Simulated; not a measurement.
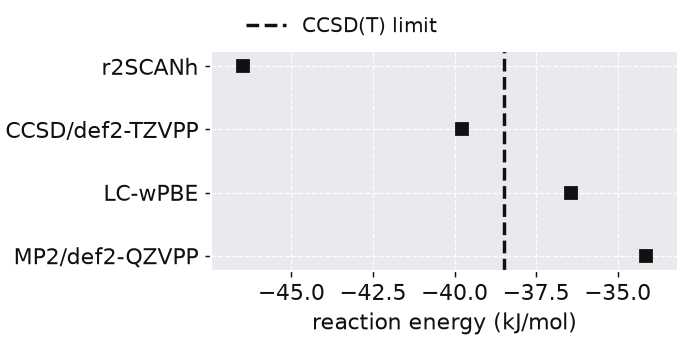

Electronic reaction energy of InNH₃Cl ([NH2][InH][Cl]) + AlH₃ ([AlH3]) → InAlH₃Cl ([AlH2][InH][Cl]) + NH₃ (N) (SMILES in brackets) at several levels (functionals in def2-TZVPP unless a basis is named), isolated molecules at PBE0-D4 triple-zeta geometries, minima by their frequencies, no zero-point or thermal terms. The line is frozen-core CCSD(T) at the basis limit (MP2 extrapolated from triple and quadruple zeta, plus CCSD(T) less MP2 in a smaller set). The distance of CCSD/def2-TZVPP and MP2/def2-QZVPP to the limit includes basis error. Core potentials past Kr.

> What range do the values span, the line included?

From −46.5 kJ/mol (r2SCANh) to −34.1 kJ/mol (MP2/def2-QZVPP).

> Give the values.

| level | kJ/mol | less CCSD(T) limit |
| --- | --- | --- |
| r2SCANh | −46.5 | −8.0 |
| CCSD/def2-TZVPP | −39.8 | −1.3 |
| LC-wPBE | −36.4 | 2.1 |
| MP2/def2-QZVPP | −34.1 | 4.4 |
| CCSD(T) limit | −38.5 | 0.0 |

Known limits of this run: outer-core shells are correlated without core-valence functions, which makes the correlated values less sure; spin-orbit coupling is left out, and with In it can shift these values.
